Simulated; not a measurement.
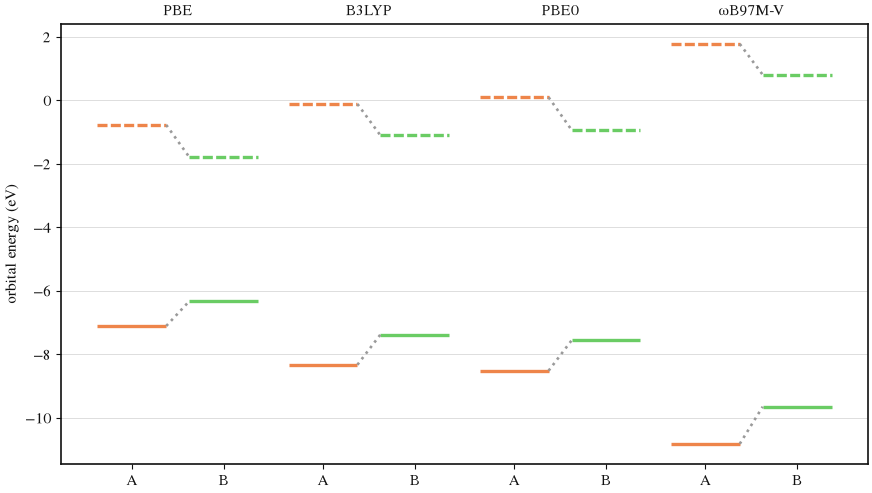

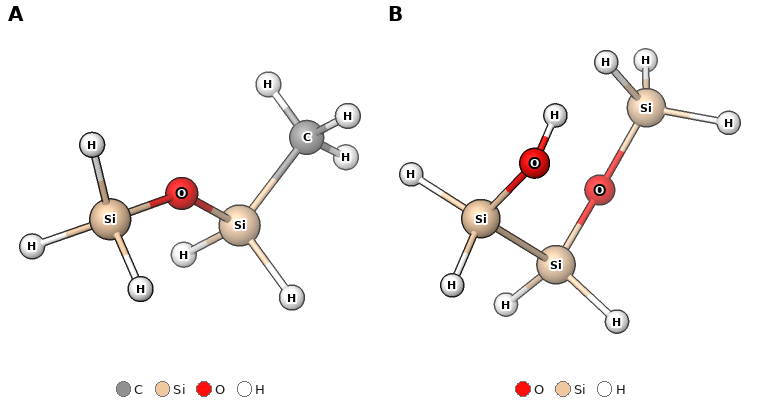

One change: A, CH₈OSi₂ (SMILES C[SiH2]O[SiH3]), becomes B, Si₃H₈O₂ (SMILES O[SiH2][SiH2]O[SiH3]). CH₃ on Si is replaced by SiH₃O (bound through Si). HOMO (solid) and LUMO (dashed) computed in def2-TZVPP at PBE0-D4/def2-TZVP geometries, both minima by their frequencies, gas phase. Empty levels above zero depend strongly on the basis.

### What does the change do to HOMO and LUMO?

PBE: the HOMO rises by 0.78 eV, the LUMO falls by 1.01 eV, and the separation goes from 6.33 to 4.55 eV. B3LYP: the HOMO rises by 0.95 eV, the LUMO falls by 0.99 eV, and the separation goes from 8.21 to 6.28 eV. PBE0: the HOMO rises by 0.95 eV, the LUMO falls by 1.03 eV, and the separation goes from 8.61 to 6.63 eV. ωB97M-V: the HOMO rises by 1.17 eV, the LUMO falls by 0.97 eV, and the separation goes from 12.59 to 10.45 eV.

### Do the functionals agree on the effect?

They agree on the direction for both levels; the HOMO shift lies between 0.78 and 1.17 eV and the LUMO shift between −1.03 and −0.97 eV, while the separations themselves differ by up to 6.3 eV between functionals.

Known limits of this run: one conformer of each flexible molecule.
